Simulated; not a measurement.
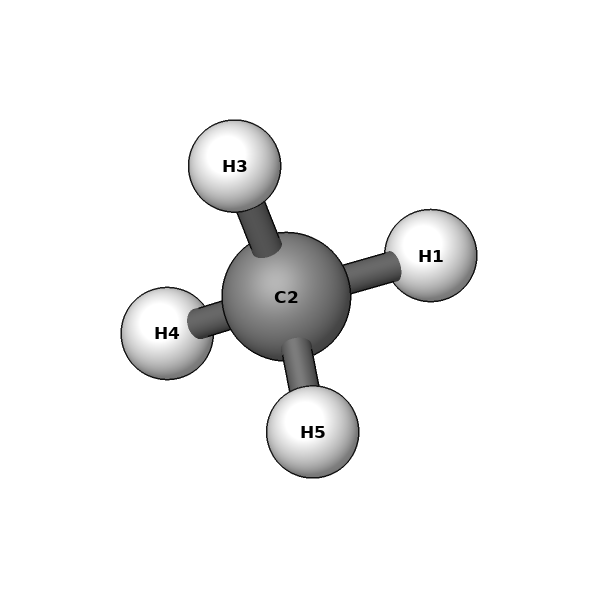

The questions are on Mulliken charges. The computed structure is the end point of a PBE0-D4/def2-TZVP optimisation. Level of theory: RKS PBE0-D4/def2-TZVP.

Give the Mulliken charges atom by atom.

```
atom  value (e)
  H1       0.13
  C2      −0.53
  H3       0.13
  H4       0.13
  H5       0.13
```

Mulliken values depend strongly on the basis set and can even reverse the polarity of a bond.

Run time: the PBE0-D4/def2-TZVP vibrational analysis behind this (5 atoms in its input) took 6.5 s of wall time on 2 threads (processor not recorded). The program was a development build.
